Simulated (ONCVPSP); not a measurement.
**Pseudopotential generation for hydrogen: ONCV, PBEsol**

Task: generate the file, and judge it by its errors in other configurations, its logarithmic derivatives, its ghosts and its cutoff.

Program: ONCVPSP 4.0.1. Reference atom: PBEsol, scalar-relativistic, spherical and spin-unpolarised. All values are calculated.

### 1 The atom and the settings

The settings as typed:

| Item | Value |
| --- | --- |
| element | hydrogen (H, Z = 1) |
| type | optimised norm-conserving Vanderbilt (ONCV) |
| frozen core | none |
| valence charge | 1 |
| reference configuration | 1s1 |
| partial waves | 1s: rc 1.35 bohr, ncon 4, nbas 8, qcut 3.7 1/bohr, 2 projectors, debl 3 Ha; p scattering state at 0.05 Ha: rc 1.05 bohr, ncon 3, nbas 7, qcut 8.3 1/bohr, 2 projectors, debl 2.8 Ha |
| local potential | polynomial inside 0.95 bohr (lpopt 5, dvloc0 6 Ha) |
| core correction | not asked for |

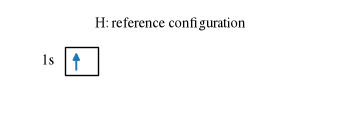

The outer shells as boxes. The arrows follow Hund's rule for the drawing; the calculation itself is spin-unpolarised.

An earlier all-electron run gives the scale for the radii.

All-electron outer shells of the reference configuration (PBEsol, scalar-relativistic, ld1.x):

| shell | level (eV) | outermost node (bohr) | outermost maximum (bohr) |
| --- | --- | --- | --- |
| 1s | -6.33 | – | 1.05 |

### 2 The generation run

H.dat reads:

```
# ATOM AND REFERENCE CONFIGURATION
# atsym  z   nc   nv     iexc    psfile
  H 1.00    0    1  -116133      upf
#
#   n    l    f
    1    0    1.00
#
# PSEUDOPOTENTIAL AND OPTIMIZATION
# lmax
    1
#
#   l,   rc,      ep,       ncon, nbas, qcut
    0    1.35    0.00    4    8    3.70
    1    1.05    0.05    3    7    8.30
#
# LOCAL POTENTIAL
# lloc, lpopt,  rc(5),   dvloc0
    4    5    0.95    6.00
#
# VANDERBILT-KLEINMAN-BYLANDER PROJECTORs
# l, nproj, debl
    0    2    3.00
    1    2    2.80
#
# MODEL CORE CHARGE
# icmod, fcfact, rcfact
    0    0.00    0.00
#
# LOG DERIVATIVE ANALYSIS
# epsh1, epsh2, depsh
   -2.00    5.00    0.02
#
# OUTPUT GRID
# rlmax, drl
    6.00    0.01
#
# TEST CONFIGURATIONS
# ncnf
    1
# nvcnf
#   n    l    f
    1
    1    0    0.50
#
```

On the command line:

```console
$ oncvpsp.x < H.dat > H.out
```

The output, H.out (without the consistency checks and plot data):

```text
ONCVPSP  (Optimized Norm-Conservinng Vanderbilt PSeudopotential)
scalar-relativistic version 4.0.1

#   n    l    f        energy (Ha)
    1    0    1.00    -2.3269623E-01

Reference configufation results
  iterations    20
  all-electron total energy (Ha)   -4.49898245D-01

Begin loop to  construct optimized pseudo wave functions
and semi-local pseudopoentials for all angular momenta

   Wellstate for l =  0  n =  3
     eigenvalue =   2.7673
     asymptotic potential =   3.2673
     half-point radius =  2.8306

Calculating optimized projector #   1

 for l=   0

    Fraction of norm inside rc  0.456471
    Optimizing pswf for qcut=   3.69 a_B^-1,  ecut=   6.79 Ha
    Residual kinetic energy error=  5.63D-03 Ha

    Energy error per electron        Cutoff
         Ha          eV             Ha
         0.01000     0.27211        5.62
         0.00100     0.02721       22.36
         0.00010     0.00272       86.68
         0.00001     0.00027      102.02

Calculating optimized projector #   2

 for l=   0

    Fraction of norm inside rc  0.124669
    Optimizing pswf for qcut=   3.69 a_B^-1,  ecut=   6.79 Ha
    Residual kinetic energy error=  3.67D-02 Ha

    Energy error per electron        Cutoff
         Ha          eV             Ha
         0.01000     0.27211        8.77
         0.00100     0.02721       15.89
         0.00010     0.00272       55.22
         0.00001     0.00027      108.29

   Wellstate for l =  1  n =  2
     eigenvalue =   0.0500
     asymptotic potential =   0.5500
     half-point radius = 17.2836

   Wellstate for l =  1  n =  3
     eigenvalue =   2.8500
     asymptotic potential =   3.3500
     half-point radius =  2.3457

Calculating optimized projector #   1

 for l=   1

    Fraction of norm inside rc  0.001913
    Optimizing pswf for qcut=   8.28 a_B^-1,  ecut=  34.30 Ha
    Residual kinetic energy error=  7.64D-09 Ha

    Energy error per electron        Cutoff
         Ha          eV             Ha
         0.01000     0.27211        0.32
         0.00100     0.02721        1.16
         0.00010     0.00272        3.39
         0.00001     0.00027        8.91

Calculating optimized projector #   2

 for l=   1

    Fraction of norm inside rc  0.148104
    Optimizing pswf for qcut=   8.28 a_B^-1,  ecut=  34.30 Ha
    Residual kinetic energy error=  2.24D-06 Ha

    Energy error per electron        Cutoff
         Ha          eV             Ha
         0.01000     0.27211        7.16
         0.00100     0.02721       12.46
         0.00010     0.00272       23.59
         0.00001     0.00027       30.13

Construct Vanderbilt / Kleinmman-Bylander projectors

B matrix Hermiticity error, ll=   0
   1   2   -4.6856E-05

  Orthonormal projector coefficients -5.4798E+00 -1.4942E+00

B matrix Hermiticity error, ll=   1
   1   2    5.1922E-06

  Orthonormal projector coefficients -5.1246E+00 -1.3894E+00

Pseudoatom total energy   -0.448379

Diagnostic tests using Vanderbilt-Kleinman-Bylander pseudopotentials
  1 or more projectors used as specified by nproj input data

   l    rcore       rmatch      e in        delta e   norm test  slope test

   0   1.3524621   1.3935258  -0.2326962  -0.0000013   1.0000087   1.0000173
   0   1.3524621   1.3935258   2.7673038   0.0000262   1.0000431   1.0000431

   1   1.0519859   1.0839265   0.0500000  -0.0000123   1.0000350   1.0000350
   1   1.0519859   1.0839265   2.8500000   0.0000254   1.0000757   1.0000757

 Testing for bound ghosts
   n   l    E NL Schr. Eq   E Basis Diag.   E Cutoff

   1   0       -0.232698       -0.209358    142.67

 Testing for highly-localized positive-energy ghosts
       l    <radius>/rc     E Basis Diag.   E Cutoff

Test configuration 0

   n   l     f        eae           eps        diff
   1   0  1.0000   -0.23269623   -0.23269753   -1.30D-06

    Total energies and differences
      AE_ref= -4.49898245D-01  AE_tst= -4.49898245D-01  dif=  0.00D+00
      PS_ref= -4.48379178D-01  PS_tst= -4.48379178D-01  dif=  4.44D-16
      PSP excitation error= -4.44D-16

Test configuration 1

   n   l     f        eae           eps        diff
   1   0  0.5000   -0.45654404   -0.45529123    1.25D-03

    Total energies and differences
      AE_ref= -4.49898245D-01  AE_tst= -2.78739186D-01  dif=  1.71D-01
      PS_ref= -4.48379178D-01  PS_tst= -2.77466001D-01  dif=  1.71D-01
      PSP excitation error=  2.46D-04
```

Run time: 1.5 s. Hardware: 1 thread of AMD EPYC 9R45, shared host.

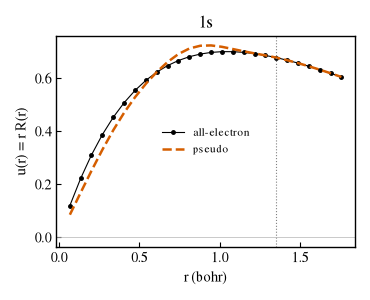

All-electron and pseudo partial waves (1s), with the matching radii dotted. The curves join 26 sampled radii.

### 3 The configuration tests of the same run

The tests as a table, with energies relative to 1s1.

```tsv
valence configuration	charge	ΔE all-electron (eV)	error AE − PS (meV)
1s0.5	+0.5	4.657	+6.7
```

### 4 Scattering by logarithmic derivatives

Taken from the files of the generation run. The phase is arctan(r·R′/R) of the radial function R, unwrapped, with energies in Ha. A pole is an energy at which the radial function vanishes at the test radius. The pseudo phase is shifted by a multiple of π to meet the all-electron one at the reference energy. Levels narrower than the energy grid can be missing from the poles. The last column is the largest difference on the grid between −0.5 and +0.5 Ha.

```tsv
channel	radius (bohr)	reference (Ha)	poles AE	poles PS	window around the reference with phases within 0.05 rad (Ha)	largest difference near zero (rad)
s	1.37	-0.23	1.02	1.02	the whole range	0.000
p	1.06	0.05	none	none	the whole range	0.000
```

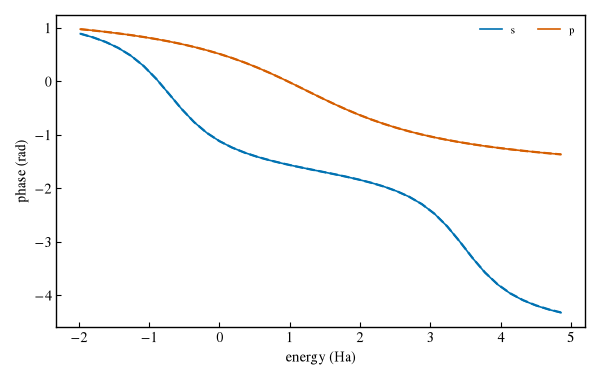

Phases by channel: all-electron solid, pseudo dashed.

### 5 Convergence and ghost test

From the same output: the cutoffs (Ha) at which the residual kinetic energy of the hardest occupied pseudo-wave falls to 1 and 0.1 mHa per electron are 22 Ha and 87 Ha.

The program's own ghost test: no bound ghost flagged; no localised positive-energy state flagged.

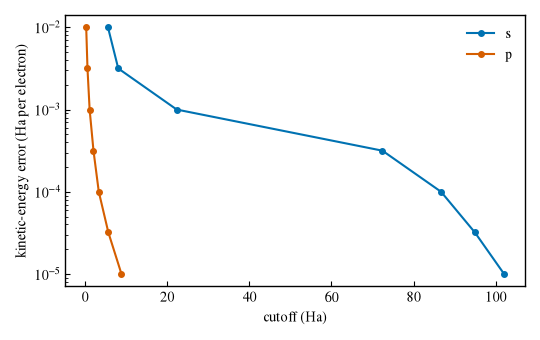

Convergence profile of the first projector's wave in each channel.

### 6 Results

| quantity | value |
| --- | --- |
| cutoffs for 1 and 0.1 mHa per electron, occupied waves | 22 Ha and 87 Ha |
| bound ghosts | none found |
| GHOST(+) flags | none at low energy |
| largest test error (AE − PS) | +6.7 meV, for 1s0.5 |
| largest phase difference near zero energy, channels read | 0.000 rad |

**Reading.** By total energies transferability is good: the largest error is 6.7 meV on 4.7 eV, for 1s0.5. It counts as of middling hardness, with 22 Ha needed at the looser tolerance. The tighter tolerance needs 87 Ha, and converged work needs a cutoff nearer that. The program's ghost test flags no bound state. Near zero energy the phases of the channels with partial waves agree within 0.001 rad.
